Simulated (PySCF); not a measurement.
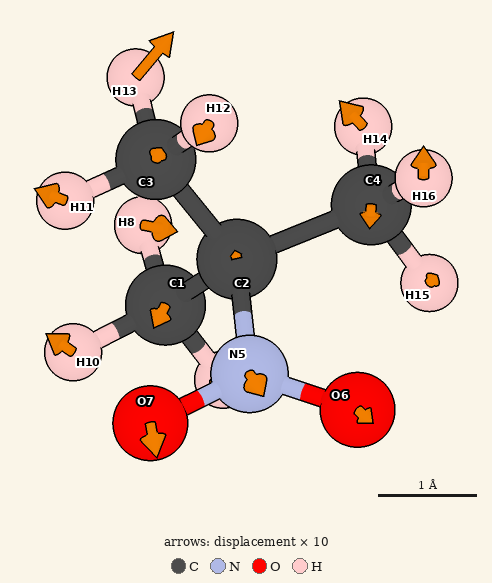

This is a relaxation of C$_{4}$H$_{9}$NO$_{2}$. The starting structure is drawn; orange arrows show the displacements, magnified 10 times. The two geometries are superimposed by the best rigid fit.

The picture is a ball-and-stick view, seen from a free direction.

The start comes from GFN2-xTB. Its atoms were then displaced at random by about 0.01 Å.

Level of theory: PBE0-D3(BJ)/def2-SVP geometry optimisation, gas phase (PySCF 2.14.0, density-fitted response routines). 

Atoms of which element are displaced furthest, and by how much?

Hydrogen: up to 0.063 Å, against 0.040 Å for oxygen.

Describe the change and its energy.

Over 6 geometry steps the energy falls by 15.2 kJ/mol. The atom that moves furthest after the best rigid fit is an H atom (0.063 Å). Largest moves by element: H 0.063 Å, O 0.040 Å, N 0.037 Å, C 0.030 Å. Near-neighbour distances that change, for instance: C–H 1.051 → 1.100 Å, C–N 1.493 → 1.537 Å, C–H 1.124 → 1.098 Å, C–H 1.075 → 1.100 Å. Among the angles between lasting bonds that change: H–C–H 112.3° → 108.6°, H–C–H 111.9° → 108.2°, C–C–H 108.6° → 111.4°. The run took 57 s on 1 thread of Arm Neoverse V1, with other jobs on the host.
